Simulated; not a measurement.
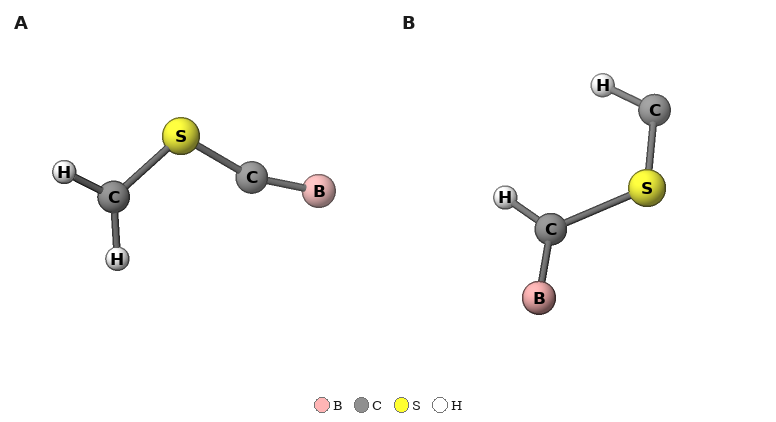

2 stationary structures of one formula. State: neutral, doublet. Geometries: PBE0-D4/def2-TZVP. Electronic energies: UHF-CCSD(T) (frozen core)/def2-TZVPP, without zero-point energy. No frequency run is at hand to confirm each as a minimum.

> Which is lowest in energy, and by how much?

A is lowest (Cs); B lies 0.984 eV above it (Cs).

Give E(B) − E(A) in eV at these levels too: PBE-D4/def2-TZVPP; UHF-CCSD(T) (frozen core)/def2-TZVPP; ωB97M-V/def2-TZVPP; r2SCAN-D4/def2-TZVPP; PBE0-D4/def2-TZVPP; B3LYP-D4/def2-TZVPP; PBE0-D4/def2-TZVP.

```tsv
level	E(B) − E(A) (eV)
PBE-D4/def2-TZVPP	+1.049
UHF-CCSD(T) (frozen core)/def2-TZVPP	+0.984
ωB97M-V/def2-TZVPP	+1.017
r2SCAN-D4/def2-TZVPP	+1.145
PBE0-D4/def2-TZVPP	+1.141
B3LYP-D4/def2-TZVPP	+1.059
PBE0-D4/def2-TZVP	+1.144
```

The determinant isn't a pure spin state (⟨S²⟩ up to 1.62).

Cost: 14 timed runs behind this (inputs of 6 atoms) needed 3.9 s to 1.9 min of wall time each (median 9.8 s), on 2 threads of Arm Neoverse V2. The hosts were shared, so the times are rough. The program was a development build.
